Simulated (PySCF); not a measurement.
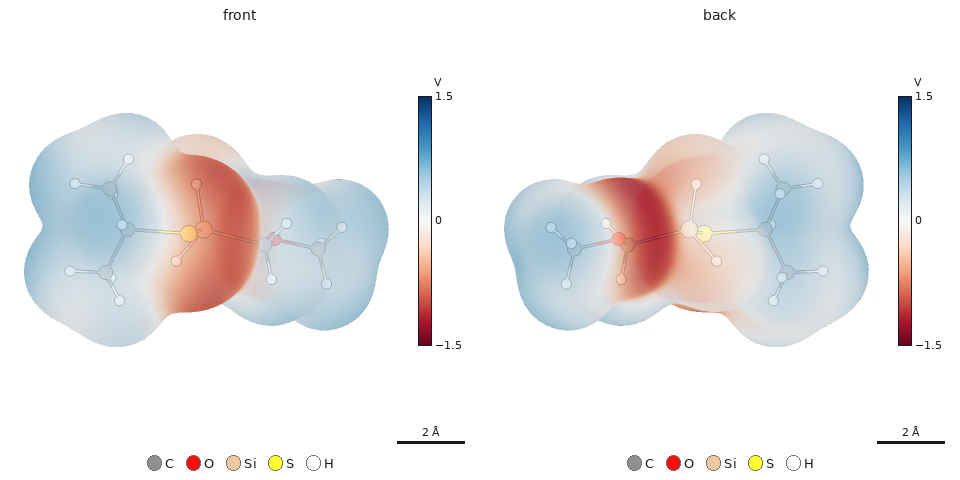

Figure. C5H14OSSi (SMILES COC[SiH2]SC(C)C). The electrostatic potential painted on the density surface at 0.001 e/bohr³, seen from the front and from behind; red is negative and blue positive.

Geometry: GFN2-xTB.

All numbers below come from PBE0/pcSseg-1, SCF density, gas phase, non-relativistic (PySCF).

```xyz
22

C     4.4076    0.2591   -0.0039
O     3.0559    0.5641   -0.2293
C     2.1655   -0.2923    0.4548
Si    0.4447    0.3374   -0.0271
S    -0.9509   -0.8484    1.0818
C    -2.6003   -0.4415    0.3569
C    -2.7639   -1.0976   -1.0025
C    -2.8446    1.0551    0.3102
H     4.9924    0.9783   -0.5744
H     4.6462   -0.7575   -0.3413
H     4.6607    0.3430    1.0605
H     2.3427   -0.2442    1.5378
H     2.3291   -1.3352    0.1511
H     0.3124    1.7446    0.3443
H     0.2378    0.1580   -1.4631
H    -3.2868   -0.9030    1.0713
H    -2.5588   -2.1628   -0.9347
H    -2.0830   -0.6564   -1.7264
H    -3.7836   -0.9603   -1.3583
H    -3.8894    1.2475    0.0720
H    -2.6199    1.5110    1.2710
H    -2.2241    1.5206   -0.4525
```

### Where is the surface potential most negative and most positive?

The most negative region (about −1.2 V) lies over O2, the most positive (about +0.6 V) over the C and H atoms. O2 is a likely acceptor of a hydrogen bond.

### How polar is the molecule by this calculation?

Its dipole moment is 0.42 D.

Timing: the PBE0/pcSseg-1 NMR shielding run behind this (22 atoms in its input) took 53 s (wall time) on one thread of Arm Neoverse V1, with a peak memory of 1 GiB. The host was shared with other jobs.
